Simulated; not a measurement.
# Molecular dynamics of GaNH$_{6}$O (part 1 of 3)

System: GaNH$_{6}$O.
Method: RKS PBE0/def2-SVPD.

It belongs to a series of runs on one base structure; here: dynamics from the highest image of the converged band. Figures and captions count atoms from 1; the log counts them from 0 in places.

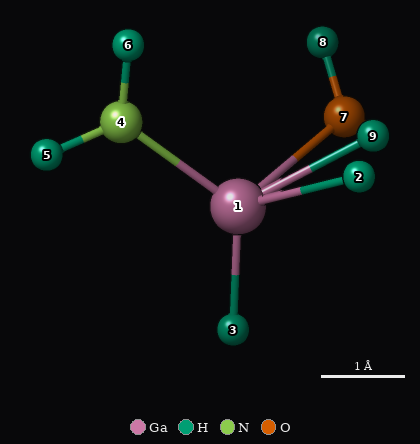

Figure 1. The structure as given in the input (ball-and-stick view, seen at a tilt; atoms are numbered from 1 in the order of the input). Sticks mark near contacts. Bond lengths as drawn: Ga–H 1.55 to 1.86 Å, Ga–N 1.83 Å, Ga–O 1.97 Å, H–N 1.01 Å and H–O 0.96 Å.

**The input**
```yaml
crystal:
  periodic: [false, false, false]
  atoms:
    - { symbol: Ga, position_ang: [-0.079722, 0.222397, -0.068128] }
    - { symbol: H, position_ang: [-0.374202, 0.121887, 1.747899] }
    - { symbol: H, position_ang: [1.299187, -0.366694, -0.451909] }
    - { symbol: "N", position_ang: [-1.641729, -0.038502, -0.97518] }
    - { symbol: H, position_ang: [-1.728294, -0.720013, -1.716123] }
    - { symbol: H, position_ang: [-2.549181, 0.243107, -0.631636] }
    - { symbol: O, position_ang: [-0.029386, 2.038241, 0.703018] }
    - { symbol: H, position_ang: [-0.753545, 2.628403, 0.465747] }
    - { symbol: H, position_ang: [-0.309027, 1.101075, 1.556109] }
basis:
  gaussian: { orbitals: def2-SVPD }
hamiltonian:
  xc: pbe0
md:
  timestep: 0.5
  n_steps: 200
  ensemble: nve
  temperature: 100.0
  initial_velocities: maxwell_boltzmann
  seed: 7215
```

Run as:
```bash
dft run input.yaml --threads 4 --pin off --max-ram 5120MiB --backend cpu --events-out ev --progress --plain --runs-dir out
```

**What the program printed**
```
Engine: dft, aarch64-unknown-linux-gnu
Functional definition: PBE0
  parameter a = 0.25
  parameter kappa = 0.804
  parameter beta = 0.06672455060314922
  exchange = (1 - a)*pbe_x(kappa = kappa, mu = beta*pi^2/3) + a*exact_x
  correlation = pbe_c(beta = beta)
1342 factors; integrals over basis functions are off by at most 3.2e-4 eV
mean field evaluation 1: about -55982.3952 eV, gradient 7.4e1 eV
mean field evaluation 2: about -55957.3332 eV, gradient 1.3e2 eV
mean field evaluation 4: about -55992.3143 eV, gradient 5.8e0 eV
mean field evaluation 8: about -55992.3813 eV, gradient 3.2e-1 eV
mean field evaluation 16: about -55992.3815 eV, gradient 2.6e-5 eV
mean field -55992.38146569 eV, -2057.6820658648 hartree, gradient 2.6e-5 eV, S^2 0.000000; 0 other end points of the search recorded, 0 dependent functions left out
the calculation of the forces begins
reference -55992.38150570 eV, -2057.6820673352 hartree; 26, 26 occupied and 103, 103 virtual orbitals, 1342 factors
md step     0: t =     0.00 fs  T =   100.0 K  F+E_penalty+E_count = -55992.38146569 eV  E_kin = 0.090482 eV  conserved = -55992.29098369 eV  (26 SCF iters)
these checks for a lower state are left out or cut short: starts, cluster_reference, orbital_swaps, neighbouring_geometries, increment
1342 factors; integrals over basis functions are off by at most 3.3e-4 eV
mean field -55992.38002036 eV, -2057.6820127501 hartree, gradient 4.6e-5 eV, S^2 0.000000; 0 other end points of the search recorded, 0 dependent functions left out
the calculation of the forces begins
reference -55992.38006040 eV, -2057.6820142215 hartree; 26, 26 occupied and 103, 103 virtual orbitals, 1342 factors
md step     1: t =     0.50 fs  T =    98.4 K  F+E_penalty+E_count = -55992.38002036 eV  E_kin = 0.089066 eV  conserved = -55992.29095464 eV  (27 SCF iters)
[... from here on the SCF iterations and repeated set-up lines of each step are left out, up to the last step ...]
md step     2: t =     1.00 fs  T =    94.1 K  F+E_penalty+E_count = -55992.37602688 eV  E_kin = 0.085145 eV  conserved = -55992.29088157 eV  (27 SCF iters)
md step     3: t =     1.50 fs  T =    88.2 K  F+E_penalty+E_count = -55992.37062636 eV  E_kin = 0.079832 eV  conserved = -55992.29079461 eV  (27 SCF iters)
md step     4: t =     2.00 fs  T =    82.3 K  F+E_penalty+E_count = -55992.36518372 eV  E_kin = 0.074458 eV  conserved = -55992.29072532 eV  (28 SCF iters)
md step     5: t =     2.50 fs  T =    77.5 K  F+E_penalty+E_count = -55992.36079099 eV  E_kin = 0.070096 eV  conserved = -55992.29069461 eV  (28 SCF iters)
md step     6: t =     3.00 fs  T =    74.3 K  F+E_penalty+E_count = -55992.35793480 eV  E_kin = 0.067228 eV  conserved = -55992.29070654 eV  (28 SCF iters)
md step     7: t =     3.50 fs  T =    72.6 K  F+E_penalty+E_count = -55992.35643438 eV  E_kin = 0.065687 eV  conserved = -55992.29074716 eV  (27 SCF iters)
md step     8: t =     4.00 fs  T =    71.7 K  F+E_penalty+E_count = -55992.35566307 eV  E_kin = 0.064873 eV  conserved = -55992.29078964 eV  (27 SCF iters)
md step     9: t =     4.50 fs  T =    70.9 K  F+E_penalty+E_count = -55992.35496952 eV  E_kin = 0.064164 eV  conserved = -55992.29080505 eV  (28 SCF iters)
md step    10: t =     5.00 fs  T =    70.0 K  F+E_penalty+E_count = -55992.35412980 eV  E_kin = 0.063354 eV  conserved = -55992.29077542 eV  (28 SCF iters)
md step    11: t =     5.50 fs  T =    69.5 K  F+E_penalty+E_count = -55992.35362072 eV  E_kin = 0.062916 eV  conserved = -55992.29070482 eV  (28 SCF iters)
md step    12: t =     6.00 fs  T =    70.7 K  F+E_penalty+E_count = -55992.35454727 eV  E_kin = 0.063926 eV  conserved = -55992.29062107 eV  (28 SCF iters)
md step    13: t =     6.50 fs  T =    74.8 K  F+E_penalty+E_count = -55992.35821013 eV  E_kin = 0.067648 eV  conserved = -55992.29056250 eV  (28 SCF iters)
md step    14: t =     7.00 fs  T =    82.8 K  F+E_penalty+E_count = -55992.36551546 eV  E_kin = 0.074958 eV  conserved = -55992.29055744 eV  (28 SCF iters)
md step    15: t =     7.50 fs  T =    95.0 K  F+E_penalty+E_count = -55992.37655478 eV  E_kin = 0.085950 eV  conserved = -55992.29060476 eV  (28 SCF iters)
md step    16: t =     8.00 fs  T =   110.5 K  F+E_penalty+E_count = -55992.39062305 eV  E_kin = 0.099948 eV  conserved = -55992.29067502 eV  (28 SCF iters)
md step    17: t =     8.50 fs  T =   128.1 K  F+E_penalty+E_count = -55992.40667244 eV  E_kin = 0.115944 eV  conserved = -55992.29072811 eV  (27 SCF iters)
md step    18: t =     9.00 fs  T =   147.2 K  F+E_penalty+E_count = -55992.42393567 eV  E_kin = 0.133199 eV  conserved = -55992.29073670 eV  (27 SCF iters)
md step    19: t =     9.50 fs  T =   167.6 K  F+E_penalty+E_count = -55992.44236046 eV  E_kin = 0.151657 eV  conserved = -55992.29070300 eV  (27 SCF iters)
md step    20: t =    10.00 fs  T =   190.0 K  F+E_penalty+E_count = -55992.46260896 eV  E_kin = 0.171949 eV  conserved = -55992.29065957 eV  (26 SCF iters)
md step    21: t =    10.50 fs  T =   215.4 K  F+E_penalty+E_count = -55992.48559178 eV  E_kin = 0.194930 eV  conserved = -55992.29066219 eV  (26 SCF iters)
md step    22: t =    11.00 fs  T =   244.1 K  F+E_penalty+E_count = -55992.51166227 eV  E_kin = 0.220887 eV  conserved = -55992.29077539 eV  (27 SCF iters)
md step    23: t =    11.50 fs  T =   274.8 K  F+E_penalty+E_count = -55992.53970027 eV  E_kin = 0.248647 eV  conserved = -55992.29105340 eV  (27 SCF iters)
md step    24: t =    12.00 fs  T =   303.8 K  F+E_penalty+E_count = -55992.56641493 eV  E_kin = 0.274913 eV  conserved = -55992.29150220 eV  (27 SCF iters)
md step    25: t =    12.50 fs  T =   325.4 K  F+E_penalty+E_count = -55992.58643770 eV  E_kin = 0.294421 eV  conserved = -55992.29201714 eV  (25 SCF iters)
md step    26: t =    13.00 fs  T =   333.5 K  F+E_penalty+E_count = -55992.59407303 eV  E_kin = 0.301746 eV  conserved = -55992.29232662 eV  (25 SCF iters)
md step    27: t =    13.50 fs  T =   326.4 K  F+E_penalty+E_count = -55992.58734330 eV  E_kin = 0.295290 eV  conserved = -55992.29205371 eV  (25 SCF iters)
md step    28: t =    14.00 fs  T =   311.7 K  F+E_penalty+E_count = -55992.57307358 eV  E_kin = 0.282024 eV  conserved = -55992.29104927 eV  (25 SCF iters)
md step    29: t =    14.50 fs  T =   307.6 K  F+E_penalty+E_count = -55992.56812052 eV  E_kin = 0.278290 eV  conserved = -55992.28983085 eV  (25 SCF iters)
md step    30: t =    15.00 fs  T =   333.4 K  F+E_penalty+E_count = -55992.59111569 eV  E_kin = 0.301682 eV  conserved = -55992.28943376 eV  (25 SCF iters)
md step    31: t =    15.50 fs  T =   394.9 K  F+E_penalty+E_count = -55992.64772860 eV  E_kin = 0.357346 eV  conserved = -55992.29038277 eV  (25 SCF iters)
md step    32: t =    16.00 fs  T =   477.0 K  F+E_penalty+E_count = -55992.72359801 eV  E_kin = 0.431561 eV  conserved = -55992.29203659 eV  (25 SCF iters)
md step    33: t =    16.50 fs  T =   552.8 K  F+E_penalty+E_count = -55992.79352417 eV  E_kin = 0.500224 eV  conserved = -55992.29330010 eV  (25 SCF iters)
md step    34: t =    17.00 fs  T =   601.0 K  F+E_penalty+E_count = -55992.83739534 eV  E_kin = 0.543768 eV  conserved = -55992.29362748 eV  (25 SCF iters)
md step    35: t =    17.50 fs  T =   614.2 K  F+E_penalty+E_count = -55992.84888283 eV  E_kin = 0.555732 eV  conserved = -55992.29315041 eV  (25 SCF iters)
md step    36: t =    18.00 fs  T =   599.0 K  F+E_penalty+E_count = -55992.83424431 eV  E_kin = 0.541986 eV  conserved = -55992.29225874 eV  (25 SCF iters)
md step    37: t =    18.50 fs  T =   569.7 K  F+E_penalty+E_count = -55992.80672987 eV  E_kin = 0.515439 eV  conserved = -55992.29129126 eV  (26 SCF iters)
md step    38: t =    19.00 fs  T =   542.5 K  F+E_penalty+E_count = -55992.78130047 eV  E_kin = 0.490840 eV  conserved = -55992.29046007 eV  (25 SCF iters)
md step    39: t =    19.50 fs  T =   531.8 K  F+E_penalty+E_count = -55992.77106703 eV  E_kin = 0.481175 eV  conserved = -55992.28989202 eV  (26 SCF iters)
md step    40: t =    20.00 fs  T =   547.5 K  F+E_penalty+E_count = -55992.78505985 eV  E_kin = 0.495382 eV  conserved = -55992.28967755 eV  (26 SCF iters)
md step    41: t =    20.50 fs  T =   593.2 K  F+E_penalty+E_count = -55992.82666577 eV  E_kin = 0.536769 eV  conserved = -55992.28989663 eV  (25 SCF iters)
md step    42: t =    21.00 fs  T =   665.1 K  F+E_penalty+E_count = -55992.89236675 eV  E_kin = 0.601752 eV  conserved = -55992.29061488 eV  (25 SCF iters)
md step    43: t =    21.50 fs  T =   750.5 K  F+E_penalty+E_count = -55992.97090698 eV  E_kin = 0.679081 eV  conserved = -55992.29182551 eV  (25 SCF iters)
md step    44: t =    22.00 fs  T =   829.5 K  F+E_penalty+E_count = -55993.04382548 eV  E_kin = 0.750512 eV  conserved = -55992.29331305 eV  (26 SCF iters)
md step    45: t =    22.50 fs  T =   878.6 K  F+E_penalty+E_count = -55993.08940783 eV  E_kin = 0.794945 eV  conserved = -55992.29446332 eV  (25 SCF iters)
md step    46: t =    23.00 fs  T =   882.2 K  F+E_penalty+E_count = -55993.09250712 eV  E_kin = 0.798224 eV  conserved = -55992.29428262 eV  (25 SCF iters)
md step    47: t =    23.50 fs  T =   847.4 K  F+E_penalty+E_count = -55993.05888975 eV  E_kin = 0.766713 eV  conserved = -55992.29217724 eV  (25 SCF iters)
md step    48: t =    24.00 fs  T =   809.6 K  F+E_penalty+E_count = -55993.02190547 eV  E_kin = 0.732561 eV  conserved = -55992.28934429 eV  (25 SCF iters)
md step    49: t =    24.50 fs  T =   812.1 K  F+E_penalty+E_count = -55993.02331860 eV  E_kin = 0.734841 eV  conserved = -55992.28847790 eV  (25 SCF iters)
md step    50: t =    25.00 fs  T =   867.5 K  F+E_penalty+E_count = -55993.07546720 eV  E_kin = 0.784902 eV  conserved = -55992.29056555 eV  (25 SCF iters)
md step    51: t =    25.50 fs  T =   944.4 K  F+E_penalty+E_count = -55993.14798464 eV  E_kin = 0.854524 eV  conserved = -55992.29346014 eV  (25 SCF iters)
md step    52: t =    26.00 fs  T =   997.4 K  F+E_penalty+E_count = -55993.19728846 eV  E_kin = 0.902468 eV  conserved = -55992.29482047 eV  (24 SCF iters)
md step    53: t =    26.50 fs  T =  1001.7 K  F+E_penalty+E_count = -55993.20068205 eV  E_kin = 0.906355 eV  conserved = -55992.29432677 eV  (24 SCF iters)
md step    54: t =    27.00 fs  T =   961.9 K  F+E_penalty+E_count = -55993.16327377 eV  E_kin = 0.870380 eV  conserved = -55992.29289415 eV  (25 SCF iters)
md step    55: t =    27.50 fs  T =   900.1 K  F+E_penalty+E_count = -55993.10579350 eV  E_kin = 0.814405 eV  conserved = -55992.29138885 eV  (25 SCF iters)
md step    56: t =    28.00 fs  T =   841.2 K  F+E_penalty+E_count = -55993.05140042 eV  E_kin = 0.761158 eV  conserved = -55992.29024265 eV  (25 SCF iters)
md step    57: t =    28.50 fs  T =   805.4 K  F+E_penalty+E_count = -55993.01833066 eV  E_kin = 0.728737 eV  conserved = -55992.28959414 eV  (25 SCF iters)
md step    58: t =    29.00 fs  T =   804.2 K  F+E_penalty+E_count = -55993.01709809 eV  E_kin = 0.727619 eV  conserved = -55992.28947896 eV  (26 SCF iters)
md step    59: t =    29.50 fs  T =   839.6 K  F+E_penalty+E_count = -55993.04958432 eV  E_kin = 0.759658 eV  conserved = -55992.28992675 eV  (25 SCF iters)
md step    60: t =    30.00 fs  T =   903.6 K  F+E_penalty+E_count = -55993.10854733 eV  E_kin = 0.817587 eV  conserved = -55992.29096029 eV  (26 SCF iters)
md step    61: t =    30.50 fs  T =   978.2 K  F+E_penalty+E_count = -55993.17758310 eV  E_kin = 0.885091 eV  conserved = -55992.29249231 eV  (26 SCF iters)
md step    62: t =    31.00 fs  T =  1037.8 K  F+E_penalty+E_count = -55993.23313413 eV  E_kin = 0.939018 eV  conserved = -55992.29411588 eV  (26 SCF iters)
md step    63: t =    31.50 fs  T =  1057.3 K  F+E_penalty+E_count = -55993.25154379 eV  E_kin = 0.956629 eV  conserved = -55992.29491503 eV  (27 SCF iters)
md step    64: t =    32.00 fs  T =  1027.1 K  F+E_penalty+E_count = -55993.22316926 eV  E_kin = 0.929374 eV  conserved = -55992.29379514 eV  (26 SCF iters)
md step    65: t =    32.50 fs  T =   968.7 K  F+E_penalty+E_count = -55993.16731844 eV  E_kin = 0.876469 eV  conserved = -55992.29084938 eV  (26 SCF iters)
md step    66: t =    33.00 fs  T =   928.3 K  F+E_penalty+E_count = -55993.12836809 eV  E_kin = 0.839901 eV  conserved = -55992.28846726 eV  (25 SCF iters)
md step    67: t =    33.50 fs  T =   941.2 K  F+E_penalty+E_count = -55993.14075767 eV  E_kin = 0.851583 eV  conserved = -55992.28917458 eV  (25 SCF iters)
md step    68: t =    34.00 fs  T =   997.2 K  F+E_penalty+E_count = -55993.19442112 eV  E_kin = 0.902268 eV  conserved = -55992.29215305 eV  (25 SCF iters)
md step    69: t =    34.50 fs  T =  1051.3 K  F+E_penalty+E_count = -55993.24572664 eV  E_kin = 0.951238 eV  conserved = -55992.29448905 eV  (25 SCF iters)
md step    70: t =    35.00 fs  T =  1064.7 K  F+E_penalty+E_count = -55993.25816661 eV  E_kin = 0.963373 eV  conserved = -55992.29479411 eV  (24 SCF iters)
md step    71: t =    35.50 fs  T =  1028.6 K  F+E_penalty+E_count = -55993.22436623 eV  E_kin = 0.930712 eV  conserved = -55992.29365383 eV  (25 SCF iters)
md step    72: t =    36.00 fs  T =   958.9 K  F+E_penalty+E_count = -55993.15975983 eV  E_kin = 0.867661 eV  conserved = -55992.29209871 eV  (23 SCF iters)
md step    73: t =    36.50 fs  T =   880.8 K  F+E_penalty+E_count = -55993.08770845 eV  E_kin = 0.796955 eV  conserved = -55992.29075360 eV  (24 SCF iters)
md step    74: t =    37.00 fs  T =   817.3 K  F+E_penalty+E_count = -55993.02935290 eV  E_kin = 0.739502 eV  conserved = -55992.28985112 eV  (25 SCF iters)
md step    75: t =    37.50 fs  T =   784.5 K  F+E_penalty+E_count = -55992.99925086 eV  E_kin = 0.709795 eV  conserved = -55992.28945541 eV  (25 SCF iters)
md step    76: t =    38.00 fs  T =   789.4 K  F+E_penalty+E_count = -55993.00386698 eV  E_kin = 0.714260 eV  conserved = -55992.28960724 eV  (25 SCF iters)
md step    77: t =    38.50 fs  T =   829.3 K  F+E_penalty+E_count = -55993.04076721 eV  E_kin = 0.750410 eV  conserved = -55992.29035680 eV  (25 SCF iters)
md step    78: t =    39.00 fs  T =   891.1 K  F+E_penalty+E_count = -55993.09801042 eV  E_kin = 0.806310 eV  conserved = -55992.29170013 eV  (25 SCF iters)
md step    79: t =    39.50 fs  T =   951.9 K  F+E_penalty+E_count = -55993.15475262 eV  E_kin = 0.861343 eV  conserved = -55992.29340951 eV  (25 SCF iters)
md step    80: t =    40.00 fs  T =   984.5 K  F+E_penalty+E_count = -55993.18561136 eV  E_kin = 0.890816 eV  conserved = -55992.29479511 eV  (26 SCF iters)
md step    81: t =    40.50 fs  T =   969.5 K  F+E_penalty+E_count = -55993.17190672 eV  E_kin = 0.877203 eV  conserved = -55992.29470371 eV  (26 SCF iters)
md step    82: t =    41.00 fs  T =   913.0 K  F+E_penalty+E_count = -55993.11850679 eV  E_kin = 0.826094 eV  conserved = -55992.29241291 eV  (25 SCF iters)
md step    83: t =    41.50 fs  T =   854.1 K  F+E_penalty+E_count = -55993.06207677 eV  E_kin = 0.772801 eV  conserved = -55992.28927602 eV  (23 SCF iters)
md step    84: t =    42.00 fs  T =   840.8 K  F+E_penalty+E_count = -55993.04915542 eV  E_kin = 0.760793 eV  conserved = -55992.28836233 eV  (25 SCF iters)
md step    85: t =    42.50 fs  T =   886.5 K  F+E_penalty+E_count = -55993.09277979 eV  E_kin = 0.802091 eV  conserved = -55992.29068928 eV  (25 SCF iters)
md step    86: t =    43.00 fs  T =   955.9 K  F+E_penalty+E_count = -55993.15862476 eV  E_kin = 0.864879 eV  conserved = -55992.29374570 eV  (25 SCF iters)
md step    87: t =    43.50 fs  T =   999.7 K  F+E_penalty+E_count = -55993.19957536 eV  E_kin = 0.904542 eV  conserved = -55992.29503343 eV  (24 SCF iters)
md step    88: t =    44.00 fs  T =   992.8 K  F+E_penalty+E_count = -55993.19267312 eV  E_kin = 0.898291 eV  conserved = -55992.29438201 eV  (23 SCF iters)
md step    89: t =    44.50 fs  T =   941.2 K  F+E_penalty+E_count = -55993.14447017 eV  E_kin = 0.851619 eV  conserved = -55992.29285166 eV  (25 SCF iters)
md step    90: t =    45.00 fs  T =   868.0 K  F+E_penalty+E_count = -55993.07674418 eV  E_kin = 0.785411 eV  conserved = -55992.29133289 eV  (24 SCF iters)
md step    91: t =    45.50 fs  T =   798.5 K  F+E_penalty+E_count = -55993.01272671 eV  E_kin = 0.722508 eV  conserved = -55992.29021849 eV  (25 SCF iters)
md step    92: t =    46.00 fs  T =   752.1 K  F+E_penalty+E_count = -55992.97012551 eV  E_kin = 0.680507 eV  conserved = -55992.28961895 eV  (25 SCF iters)
md step    93: t =    46.50 fs  T =   739.5 K  F+E_penalty+E_count = -55992.95868116 eV  E_kin = 0.669111 eV  conserved = -55992.28956983 eV  (25 SCF iters)
md step    94: t =    47.00 fs  T =   761.6 K  F+E_penalty+E_count = -55992.97925272 eV  E_kin = 0.689133 eV  conserved = -55992.29012006 eV  (25 SCF iters)
md step    95: t =    47.50 fs  T =   808.8 K  F+E_penalty+E_count = -55993.02310010 eV  E_kin = 0.731802 eV  conserved = -55992.29129795 eV  (25 SCF iters)
md step    96: t =    48.00 fs  T =   860.9 K  F+E_penalty+E_count = -55993.07190163 eV  E_kin = 0.778945 eV  conserved = -55992.29295648 eV  (25 SCF iters)
md step    97: t =    48.50 fs  T =   891.2 K  F+E_penalty+E_count = -55993.10087001 eV  E_kin = 0.806357 eV  conserved = -55992.29451277 eV  (23 SCF iters)
md step    98: t =    49.00 fs  T =   877.2 K  F+E_penalty+E_count = -55993.08851900 eV  E_kin = 0.793679 eV  conserved = -55992.29484028 eV  (25 SCF iters)
md step    99: t =    49.50 fs  T =   818.4 K  F+E_penalty+E_count = -55993.03351698 eV  E_kin = 0.740547 eV  conserved = -55992.29296997 eV  (25 SCF iters)
md step   100: t =    50.00 fs  T =   748.2 K  F+E_penalty+E_count = -55992.96683120 eV  E_kin = 0.677026 eV  conserved = -55992.28980491 eV  (24 SCF iters)
md step   101: t =    50.50 fs  T =   715.7 K  F+E_penalty+E_count = -55992.93594727 eV  E_kin = 0.647580 eV  conserved = -55992.28836680 eV  (25 SCF iters)
md step   102: t =    51.00 fs  T =   742.1 K  F+E_penalty+E_count = -55992.96175197 eV  E_kin = 0.671506 eV  conserved = -55992.29024611 eV  (24 SCF iters)
md step   103: t =    51.50 fs  T =   799.7 K  F+E_penalty+E_count = -55993.01684325 eV  E_kin = 0.723558 eV  conserved = -55992.29328481 eV  (26 SCF iters)
md step   104: t =    52.00 fs  T =   840.1 K  F+E_penalty+E_count = -55993.05495053 eV  E_kin = 0.760167 eV  conserved = -55992.29478389 eV  (25 SCF iters)
md step   105: t =    52.50 fs  T =   835.3 K  F+E_penalty+E_count = -55993.05017855 eV  E_kin = 0.755833 eV  conserved = -55992.29434526 eV  (25 SCF iters)
md step   106: t =    53.00 fs  T =   787.7 K  F+E_penalty+E_count = -55993.00570338 eV  E_kin = 0.712726 eV  conserved = -55992.29297725 eV  (25 SCF iters)
```

The PBE0/def2-SVPD dynamics run behind this (9 atoms in its input) took 6.3 min of wall time on 4 threads of Arm Neoverse V1, with a peak memory of 0.32 GiB. The host was shared, so the time is rough. The program was a development build.
